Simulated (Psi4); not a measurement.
# Single-point calculation of Si3H8

System: Si3H8.
Method: MP2/def2-TZVP, RHF (Psi4 1.11).

The geometry comes from this level: PBE0-D4/def2-TZVP.

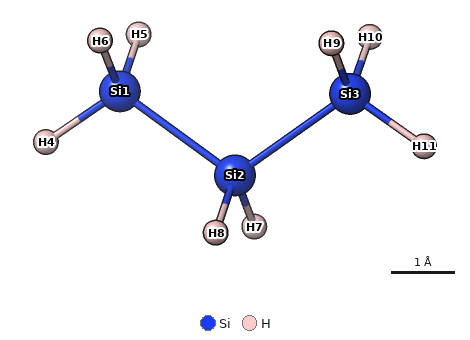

*The structure as given in the input (ball-and-stick view, seen at a tilt; atoms are numbered from 1 in the order of the input).*

**Input (calc.inp)**
```
memory 1600 mb

molecule {
  0 1
  Si    -2.44260330     2.58274539    -0.99261644
  Si    -0.87413061    -1.52557590    -0.55996365
  Si     3.08390075    -1.46340391     1.40359408
  H     -4.96213734     2.58461622    -2.23955222
  H     -0.66901974     4.12043443    -2.53992419
  H     -2.68821100     3.77962232     1.53944649
  H     -0.64893195    -2.72150798    -3.09945320
  H     -2.66523193    -3.06286810     0.97583567
  H      2.86473032    -0.29279417     3.95034018
  H      4.88271216     0.06005550    -0.12859586
  H      4.11886596    -4.06132380     1.69087024
  units bohr
  symmetry c1
}

set {
  basis def2-TZVP
  puream true
  scf_type df
  num_frozen_docc 15
}

energy('mp2')
```

Hardware: 1 thread of Intel Xeon @ 2.70GHz, 189 GiB of memory available, shared host.

Command:
```bash
psi4 -i calc.inp -o calc.out -n 1
```

**The program's output**
```
Psi4 1.11 release

   => Loading Basis Set <=

    Name: DEF2-TZVP
    Role: ORBITAL
    Keyword: BASIS

         ---------------------------------------------------------
                                   SCF
                              RHF Reference
                        1 Threads,   1525 MiB Core
         ---------------------------------------------------------

  ==> Geometry <==

    Molecular point group: c1
    Full point group: C1

    Geometry (in Bohr), charge = 0, multiplicity = 1:

       Center              X                  Y                   Z               Mass
    ------------   -----------------  -----------------  -----------------  -----------------
         SI          -2.374344494224     2.701838495648    -0.948938972338    27.976926534650
         SI          -0.805871804224    -1.406482794352    -0.516286182338    27.976926534650
         SI           3.152159555776    -1.344310804352     1.447271547662    27.976926534650
         H           -4.893878534224     2.703709325648    -2.195874752338     1.007825032230
         H           -0.600760934224     4.239527535648    -2.496246722338     1.007825032230
         H           -2.619952194224     3.898715425648     1.583123957662     1.007825032230
         H           -0.580673144224    -2.602414874352    -3.055775732338     1.007825032230
         H           -2.596973124224    -2.943774994352     1.019513137662     1.007825032230
         H            2.932989125776    -0.173701064352     3.994017647662     1.007825032230
         H            4.950970965776     0.179148605648    -0.084918392338     1.007825032230
         H            4.187124765776    -3.942230694352     1.734547707662     1.007825032230

  Running in c1 symmetry.

  Rotational constants: A =      0.30340  B =      0.06740  C =      0.05852 [cm^-1]
  Rotational constants: A =   9095.55754  B =   2020.46162  C =   1754.38262 [MHz]
  Nuclear repulsion =  193.117837226625369

  Charge       = 0
  Multiplicity = 1
  Electrons    = 50
  Nalpha       = 25
  Nbeta        = 25

  ==> Algorithm <==

  SCF Algorithm Type is DF.
  DIIS enabled.
  MOM disabled.
  Fractional occupation disabled.
  Guess Type is SAD.
  Energy threshold   = 1.00e-08
  Density threshold  = 1.00e-08
  Integral threshold = 1.00e-12

  ==> Primary Basis <==

  Basis Set: DEF2-TZVP
    Blend: DEF2-TZVP
    Number of shells: 71
    Number of basis functions: 159
    Number of Cartesian functions: 174
    Spherical Harmonics?: true
    Max angular momentum: 3

   => Loading Basis Set <=

    Name: (DEF2-TZVP AUX)
    Role: JKFIT
    Keyword: DF_BASIS_SCF

  ==> Integral Setup <==

  DFHelper Memory: AOs need 0.102 GiB; user supplied 1.118 GiB.
  SCF_SUBTYPE=INCORE selected. In-core MEM_DF algorithm will be used.
  Using in-core AOs.

  ==> MemDFJK: Density-Fitted J/K Matrices <==

    J tasked:                   Yes
    K tasked:                   Yes
    wK tasked:                   No
    Memory [MiB]:              1144
    Algorithm:                 Core
    Schwarz Cutoff:           1E-12
    Mask sparsity (%):       4.3986
    Fitting Condition:        1E-10

   => Auxiliary Basis Set <=

  Basis Set: (DEF2-TZVP AUX)
    Blend: DEF2-UNIVERSAL-JKFIT
    Number of shells: 162
    Number of basis functions: 528
    Number of Cartesian functions: 625
    Spherical Harmonics?: true
    Max angular momentum: 4

  Minimum eigenvalue in the overlap matrix is 1.6201364657E-03.
  Reciprocal condition number of the overlap matrix is 2.9780104073E-04.
    Using symmetric orthogonalization.

  ==> Pre-Iterations <==

  SCF Guess: Superposition of Atomic Densities via on-the-fly atomic UHF (no occupation information).

   -------------------------
    Irrep   Nso     Nmo
   -------------------------
     A        159     159
   -------------------------
    Total     159     159
   -------------------------

  ==> Iterations <==

                           Total Energy        Delta E     RMS |[F,P]|

   @DF-RHF iter SAD:  -870.67967331712191   -8.70680e+02   0.00000e+00
   @DF-RHF iter   1:  -871.39648355254963   -7.16810e-01   1.88178e-03 ADIIS/DIIS
   @DF-RHF iter   2:  -871.46231398482860   -6.58304e-02   6.00282e-04 ADIIS/DIIS
   @DF-RHF iter   3:  -871.47023830957869   -7.92432e-03   1.95860e-04 ADIIS/DIIS
   @DF-RHF iter   4:  -871.47217301225294   -1.93470e-03   2.51067e-05 DIIS
   @DF-RHF iter   5:  -871.47220327701837   -3.02648e-05   6.23338e-06 DIIS
   @DF-RHF iter   6:  -871.47220466555393   -1.38854e-06   1.39818e-06 DIIS
   @DF-RHF iter   7:  -871.47220475709310   -9.15392e-08   3.00528e-07 DIIS
   @DF-RHF iter   8:  -871.47220476158520   -4.49211e-09   7.11084e-08 DIIS
   @DF-RHF iter   9:  -871.47220476185271   -2.67505e-10   1.45224e-08 DIIS
   @DF-RHF iter  10:  -871.47220476186021   -7.50333e-12   3.53213e-09 DIIS
  Energy and wave function converged.

  ==> Post-Iterations <==

    Orbital Energies [Eh]
    ---------------------

    Doubly Occupied:

       1A    -68.770774     2A    -68.770773     3A    -68.766632
       4A     -6.122245     5A     -6.122243     6A     -6.119223
       7A     -4.228329     8A     -4.228298     9A     -4.228233
      10A     -4.228233    11A     -4.228204    12A     -4.228201
      13A     -4.225063    14A     -4.225059    15A     -4.225037
      16A     -0.770323    17A     -0.715635    18A     -0.653069
      19A     -0.508239    20A     -0.494817    21A     -0.484919
      22A     -0.484059    23A     -0.469772    24A     -0.424217
      25A     -0.385677

    Virtual:

      26A      0.107011    27A      0.115705    28A      0.117279
      29A      0.124360    30A      0.135422    31A      0.140933
      32A      0.173294    33A      0.179313    34A      0.179542
      35A      0.214700    36A      0.235370    37A      0.239385
      38A      0.256523    39A      0.266542    40A      0.278121
      41A      0.293662    42A      0.303496    43A      0.308168
      44A      0.337542    45A      0.343388    46A      0.348902
      47A      0.431288    48A      0.433921    49A      0.435587
      50A      0.437752    51A      0.449204    52A      0.450136
      53A      0.472816    54A      0.481648    55A      0.512242
      56A      0.521416    57A      0.537823    58A      0.538659
      59A      0.574024    60A      0.597449    61A      0.636549
      62A      0.644714    63A      0.651423    64A      0.685161
      65A      0.736940    66A      0.755970    67A      0.783345
      68A      0.829483    69A      0.856112    70A      0.884895
      71A      1.077340    72A      1.100660    73A      1.101004
      74A      1.103189    75A      1.114391    76A      1.143461
      77A      1.159133    78A      1.175824    79A      1.194085
      80A      1.228196    81A      1.232327    82A      1.233852
      83A      1.251555    84A      1.270863    85A      1.281441
      86A      1.290494    87A      1.296532    88A      1.297889
      89A      1.307288    90A      1.322846    91A      1.336158
      92A      1.358806    93A      1.369685    94A      1.386261
      95A      1.396997    96A      1.412702    97A      1.439323
      98A      1.451009    99A      1.455828   100A      1.501905
     101A      1.537062   102A      1.547706   103A      1.598629
     104A      1.601228   105A      1.605913   106A      1.625007
     107A      1.632100   108A      1.785716   109A      1.807987
     110A      1.814600   111A      1.863157   112A      1.893586
     113A      1.910906   114A      2.008689   115A      2.134878
     116A      2.138938   117A      2.147531   118A      2.150654
     119A      2.156270   120A      2.187839   121A      2.190010
     122A      2.199499   123A      2.200989   124A      2.230974
     125A      2.265852   126A      2.284479   127A      2.294674
     128A      2.297488   129A      2.303871   130A      2.327853
     131A      2.335637   132A      2.566472   133A      2.611319
     134A      2.653813   135A      2.654070   136A      2.673974
     137A      2.682333   138A      2.691785   139A      2.698320
     140A      2.891016   141A      2.998231   142A      3.042825
     143A      3.107191   144A      3.162528   145A      3.186655
     146A      3.196823   147A      3.219760   148A      6.746165
     149A      6.750818   150A      6.760437   151A      6.777640
     152A      6.798992   153A      6.826088   154A      6.841426
     155A      6.950826   156A      6.993649   157A     11.017246
     158A     11.223773   159A     11.233561

    Final Occupation by Irrep:
              A
    DOCC [    25 ]
    NA   [    25 ]
    NB   [    25 ]

  @DF-RHF Final Energy:  -871.47220476186021

   => Energetics <=

    Nuclear Repulsion Energy =            193.1178372266253689
    One-Electron Energy =               -1592.9655369902088751
    Two-Electron Energy =                 528.3754950017232659
    Total Energy =                       -871.4722047618602119

Computation Completed

Properties will be evaluated at   0.000000,   0.000000,   0.000000 [a0]

Properties computed using the SCF density matrix

 Multipole Moments:

 ------------------------------------------------------------------------------------
     Multipole            Electronic (a.u.)      Nuclear  (a.u.)        Total (a.u.)
 ------------------------------------------------------------------------------------

 L = 1.  Multiply by 2.5417464519 to convert [e a0] to [Debye]
 Dipole X            :         -0.4088735            0.3860525           -0.0228210
 Dipole Y            :         -0.7134098            0.6736078           -0.0398020
 Dipole Z            :         -0.2616169            0.2470364           -0.0145806
 Magnitude           :                                                    0.0481413

 ------------------------------------------------------------------------------------

	total time  =          2 seconds =       0.03 minutes

  //>>>>>>>>>>>>>>>>>>>>>>>>>>>>>>>>>>>//
  //               DFMP2               //
  //<<<<<<<<<<<<<<<<<<<<<<<<<<<<<<<<<<<//

   => Loading Basis Set <=

    Name: (DEF2-TZVP AUX)
    Role: RIFIT
    Keyword: DF_BASIS_MP2

	 --------------------------------------------------------
	                          DF-MP2
	      2nd-Order Density-Fitted Moller-Plesset Theory
	              RMP2 Wavefunction,   1 Threads

	 --------------------------------------------------------

   => Auxiliary Basis Set <=

  Basis Set: (DEF2-TZVP AUX)
    Blend: DEF2-TZVP-RI
    Number of shells: 143
    Number of basis functions: 459
    Number of Cartesian functions: 566
    Spherical Harmonics?: true
    Max angular momentum: 4

	 --------------------------------------------------------
	                 NBF =   159, NAUX =   459
	 --------------------------------------------------------
	   CLASS    FOCC     OCC    AOCC    AVIR     VIR    FVIR
	   PAIRS      15      25      10     134     134       0
	 --------------------------------------------------------

	-----------------------------------------------------------
	 ==================> DF-MP2 Energies <====================
	-----------------------------------------------------------
	 Reference Energy          =    -871.4722047618602119 [Eh]
	 Singles Energy            =      -0.0000000000000000 [Eh]
	 Same-Spin Energy          =      -0.0528477846561697 [Eh]
	 Opposite-Spin Energy      =      -0.3082302310052216 [Eh]
	 Correlation Energy        =      -0.3610780156613913 [Eh]
	 Total Energy              =    -871.8332827775216174 [Eh]
	-----------------------------------------------------------
	 ================> DF-SCS-MP2 Energies <==================
	-----------------------------------------------------------
	 SCS Same-Spin Scale       =       0.3333333333333333 [-]
	 SCS Opposite-Spin Scale   =       1.2000000000000000 [-]
	 SCS Same-Spin Energy      =      -0.0176159282187232 [Eh]
	 SCS Opposite-Spin Energy  =      -0.3698762772062659 [Eh]
	 SCS Correlation Energy    =      -0.3874922054249891 [Eh]
	 SCS Total Energy          =    -871.8596969672852310 [Eh]
	-----------------------------------------------------------

	total time  =          1 seconds =       0.02 minutes

    Psi4 run time: 0:00:03.79
```

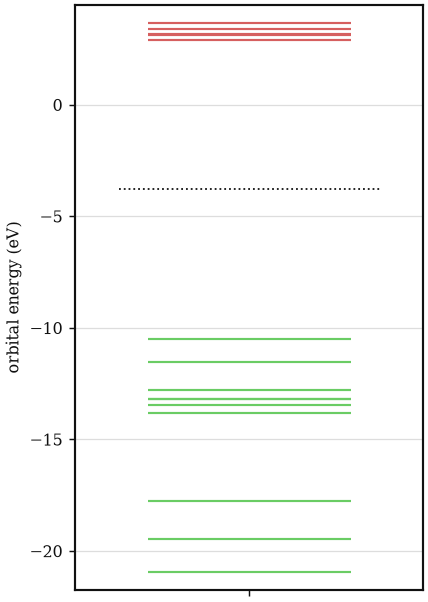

*Orbital energies near the frontier (SCF reference); the dotted line parts filled from empty levels, and levels within 0.02 eV of each other stand side by side.*

Highest filled −10.49 eV, lowest empty 2.91 eV, 13.40 eV apart.

**Summary**

```csv
quantity,value
outcome,converged
total energy,−871.833283 hartree
SCF energy,−871.472205 hartree
MP2 energy,−871.833283 hartree
correlation energy,−0.361078 hartree
basis functions,159
HOMO of the SCF reference,−10.49 eV
LUMO of the SCF reference,2.91 eV
wall time,5.4 s
peak memory,0.31 GiB
```
